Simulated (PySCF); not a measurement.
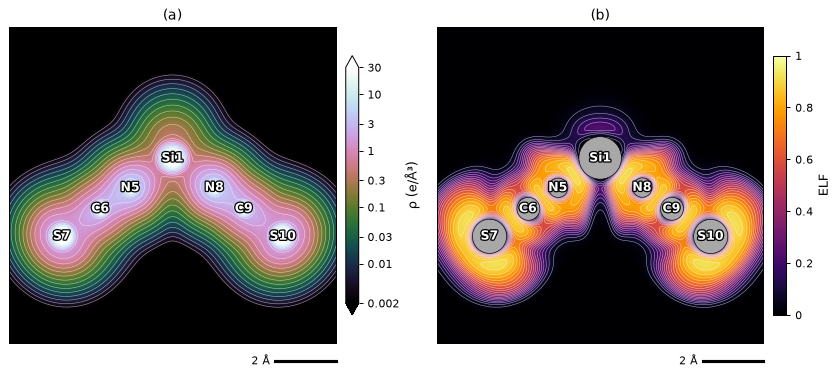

Figure 1: C$_{4}$N$_{4}$S$_{4}$Si. (a) electron density; (b) ELF on the plane of atoms N5, Si1 and N8. Grey discs cover the atomic cores in the ELF map.

Geometry: PBE0-D3(BJ)/def2-SVP.

Method: PySCF, wB97X-D/def2-SVPD, SCF density, gas phase.

Input

```
{"job": {"kind": "uv", "xc": "wB97X-D", "basis": "def2-SVPD", "ip": false, "nstates": 10}, "charge": 0, "multiplicity": 1}
Si    -0.008883    -0.003636     0.002223
N     -0.027617    -0.006991     1.698515
C     -0.016305    -0.009975     2.897100
S     -0.002941    -0.013614     4.462864
N      1.596961    -0.001674    -0.544925
C      2.729859    -0.007977    -0.936487
S      4.210015    -0.015146    -1.447283
N     -0.801821     1.382337    -0.570315
C     -1.351393     2.370980    -0.966648
S     -2.068903     3.661807    -1.487220
N     -0.800643    -1.387907    -0.576032
C     -1.353322    -2.369286    -0.986033
S     -2.074389    -3.651029    -1.523560
```

Launched as:

```sh
OMP_NUM_THREADS=2 python probes_run.py task.json out
```

Read the bonding off the picture.

Answer.
- Atoms in the plane: Si, N, C and S.
- C–N (1.20 Å): ρ is about 3.1 e/Å³ halfway; the ELF peaks at about 0.85 between the atoms: a short, multiple covalent bond.
- C–S (1.57 Å): ρ at the midpoint is about 1.7 e/Å³; the ELF peaks at about 0.90 between the atoms (localised, covalent bonding).
- Si–N (1.70 Å): ρ at the midpoint is about 1.1 e/Å³; the ELF peaks at about 0.90 between the atoms: a polar covalent bond.
- The ELF also peaks beside S7 and S10, away from the bonds: lone-pair regions.

Timing: the TDDFT wB97X-D/def2-SVPD run behind this (13 atoms in its input) took 52 s of wall time on 2 threads of AMD EPYC 9R45, with a peak memory of 1.8 GiB. The host was shared with other jobs.
